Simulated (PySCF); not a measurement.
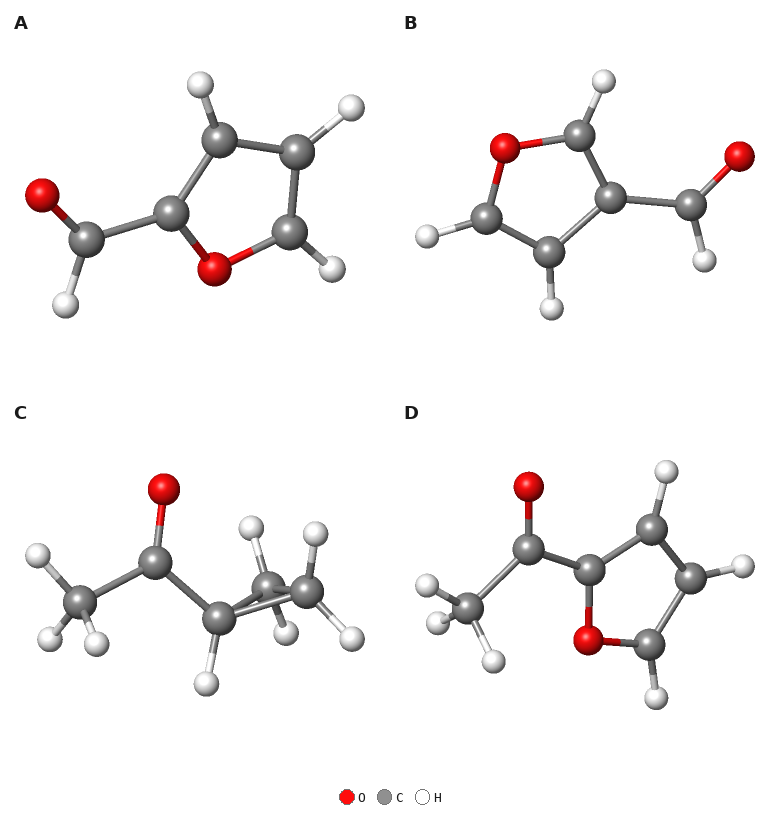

Simulated data, not a measurement (program: PySCF).

Which panel belongs to which SMILES?
(1) O=Cc1ccco1
(2) O=Cc1ccoc1
(3) CC(=O)C1CC1
(4) CC(=O)c1ccco1

Answer. A is (1), B is (2), C is (3), D is (4).

Time and hardware: 4 timed runs behind this (inputs of 11 to 14 atoms) needed 25 to 53 s of wall time each, on one thread (processor not recorded).
